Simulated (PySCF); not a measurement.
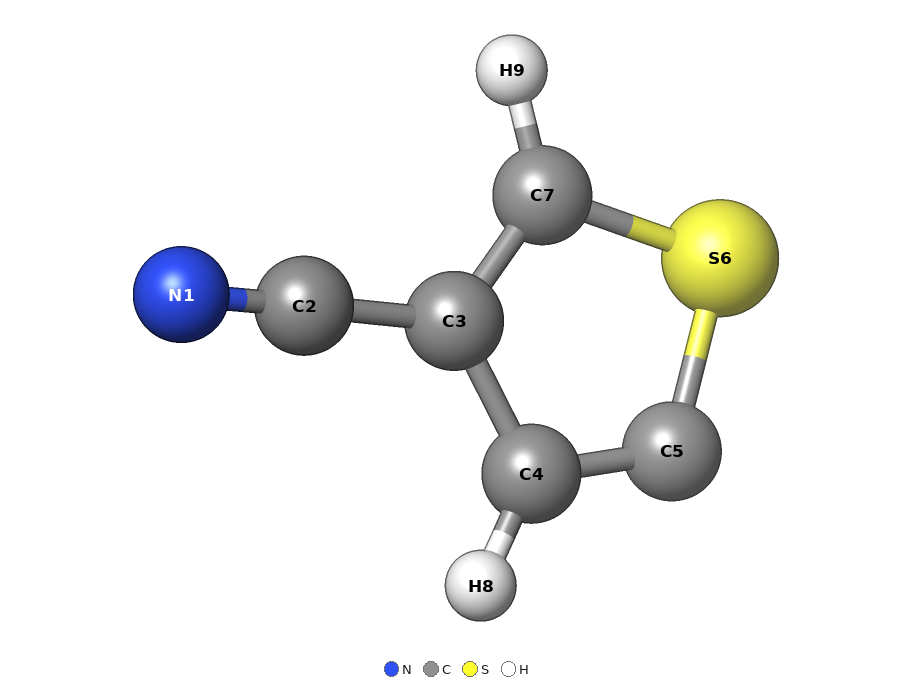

Charge 0, doublet. The geometry was computed by an optimisation with GFN2-xTB. No frequency run is at hand to confirm it as a minimum. Level of theory: UKS B3LYP, pcH-1 on C H N S, non-relativistic (PySCF 2.14.0). Fermi-contact and spin-dipolar terms alone, no spin-orbit part.

Which nucleus has the largest dipolar (anisotropic) hyperfine coupling?

13C at C5: principal values −76.4, −55.7, 132.1 MHz.

List the isotropic and dipolar parts for the nuclei with the largest dipolar parts, one of each equivalent set.

```tsv
atom	isotope	a_iso (MHz)	dipolar part (MHz)
C5	13C	542.4	−76.4, −55.7, 132.1
C4	13C	30.2	−17.4, −0.1, 17.5
H8	1H	37.6	−6.5, −5.2, 11.7
C7	13C	27.8	−11.2, −0.5, 11.7
S6	33S	57.4	−5.1, −4.0, 9.1
C3	13C	75.1	−4.8, −2.0, 6.8
H9	1H	19.9	−3.5, 0.1, 3.4
C2	13C	3.5	−1.6, −1.0, 2.6
```

Run time: the PySCF run behind this (9 atoms in its input) took 59 s (wall time) on one thread of Arm Neoverse N1, with a peak memory of 0.71 GiB. The host was shared with other jobs, which can slow a run.
